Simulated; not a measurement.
**Single-point calculation, with input and output: BH**

BH, computed with HF/def2-TZVPP, RHF.

The geometry was optimised with B3LYP/def2-SVP.

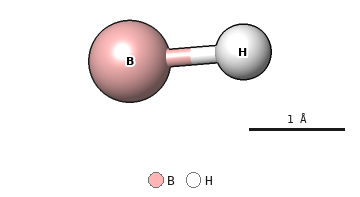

Figure 1. The structure (ball-and-stick view, seen at a tilt).

The input
```yaml
crystal:
  periodic: [false, false, false]
  atoms:
    - {symbol: B, position_ang: [0.014563, -0.474820, 0.385332]}
    - {symbol: H, position_ang: [-1.084863, -1.043080, 0.543268]}
basis:
  gaussian: {orbitals: def2-TZVPP}
hamiltonian: {xc: hf}
```

Launched with:
```bash
dft run molecule.yaml --threads 1 --pin off --max-ram 3480MiB --events-out events.jsonl --progress --plain --runs-dir runs
```

Output
```
Functional definition: HF
  name "HF"
  exchange = exact_x
  correlation = 0
284 factors; their error is unknown
mean field evaluation 1: about -683.4364 eV, gradient 7.5e0 eV
mean field evaluation 2: about -683.7773 eV, gradient 2.5e0 eV
mean field evaluation 4: about -683.8295 eV, gradient 1.0e-1 eV
mean field evaluation 8: about -683.8276 eV, gradient 4.6e-5 eV
mean field -683.82756021 eV, -25.1301993226 hartree, gradient 4.6e-5 eV, S^2 0.000000; 0 other end points of the search recorded, 0 dependent functions left out
reference -683.82756021 eV, -25.1301993226 hartree; 3, 3 occupied and 42, 42 virtual orbitals, 284 factors
Total energy: -683.82756021 eV, -25.1301993226 hartree
```

Summary

```csv
quantity,value
outcome,converged
total energy,−25.130199 hartree
basis functions,45
SCF solution under orbital rotations,stable
hardware,"1 thread of Arm Neoverse V1, 112 GiB of memory available, shared host"
peak memory,0.084 GiB
```

Time and hardware: the run behind this (2 atoms in its input) took 0.08 s of wall time on one thread of Arm Neoverse V1. The machine was shared, and the program was a development build.
